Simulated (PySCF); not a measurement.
**CH3O (hydroxymethyl radical) at UHF/3-21G**

Aim: the vertical ionisation energy of CH3O (hydroxymethyl radical) at UHF/3-21G, from 2 runs. 

The results are computed with PySCF 2.14.0.

4 further runs of the same task are left out: 4 set aside as unsound or not needed. Runs told in other sessions of the task aren't counted.

### Step 1. The molecule

The species is CH3O (5 atoms), meant as a doublet with charge 0. SMILES: `[CH2]O`. The shape is that of a PBE0-D4/def2-TZVP optimisation. This is one conformer, not always the lowest.

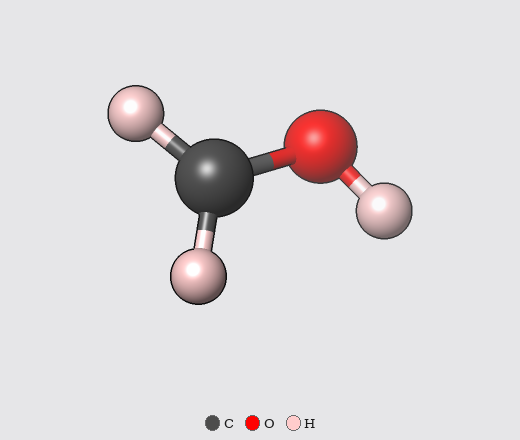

Viewed from a chosen angle; carbon dark grey, oxygen red, hydrogen pink.

### Step 2. The energy at UHF/3-21G

input.py reads:

```python
# [CH2]O
from pyscf import gto

system = gto.M(
    atom='''
C   -0.327200  -0.313600   0.020200
O    0.269400   0.900700   0.120200
H   -1.375200  -0.266500  -0.236200
H    0.274300  -1.179600  -0.230000
H    1.208500   0.785300   0.284400
''',
    spin=1,
    verbose=3,
    max_memory=1860,
    basis='3-21g',
    charge=0,
)

mf = system.UHF()
mf.conv_tol = 1e-10
mf.kernel()
if not mf.converged:
    mf = mf.newton().run(mf.mo_coeff, mf.mo_occ)

energy = mf.e_tot
print('Final energy', energy)
```

Run with:

```bash
$ OMP_NUM_THREADS=1 python input.py
```

Standard output:

```text
converged SCF energy = -113.771985392264  <S^2> = 0.76001687  2S+1 = 2.0099919
Final energy -113.77198539226376
```

Wall time 0.9 s (1 thread of Intel Xeon Platinum 8259CL at 2.50GHz (Skylake/Cascade Lake), shared host); peak memory 0.12 GiB.

### Step 3. The singlet cation, same level

calc.py reads:

```python
from pyscf import gto

mol = gto.M(
    atom='''
C   -0.327200  -0.313600   0.020200
O    0.269400   0.900700   0.120200
H   -1.375200  -0.266500  -0.236200
H    0.274300  -1.179600  -0.230000
H    1.208500   0.785300   0.284400
''',
    max_memory=1860,
    verbose=3,
    charge=1,
    basis='3-21g',
)

mf = mol.RHF()
mf.conv_tol = 1e-10
mf.kernel()
if not mf.converged:
    mf = mf.newton().run(mf.mo_coeff, mf.mo_occ)

e_final = mf.e_tot
print('Final energy', e_final)
```

Run with:

```bash
$ OMP_NUM_THREADS=1 python calc.py
```

Standard output:

```text
converged SCF energy = -113.490348146982
Final energy -113.49034814698214
```

It took 1 s on 1 thread of Intel Xeon Platinum 8259CL at 2.50GHz (Skylake/Cascade Lake), shared host; peak memory 0.12 GiB.

### Step 4. Results

At UHF/3-21G:

| quantity | value |
| --- | --- |
| doublet CH3O: total energy | -113.77199 Eh |
| doublet CH3O: dipole moment | 1.93 D |
| doublet CH3O: HOMO energy (highest over α and β) | -8.92 eV |
| doublet CH3O: LUMO energy (lowest over α and β) | 5.23 eV |
| doublet CH3O: ⟨S²⟩ | 0.760 |
| singlet cation: total energy | -113.49035 Eh |
| singlet cation: HOMO energy | -23.17 eV |
| singlet cation: LUMO energy | -6.42 eV |
| singlet cation: HOMO–LUMO gap | 16.75 eV |
| vertical ionisation energy (to the singlet cation) | 7.664 eV |

What this shows: The vertical ionisation energy comes to 7.66 eV (177 kcal/mol). Mulliken charges (singlet cation) run from -0.50 on O2 to +0.51 on H5.
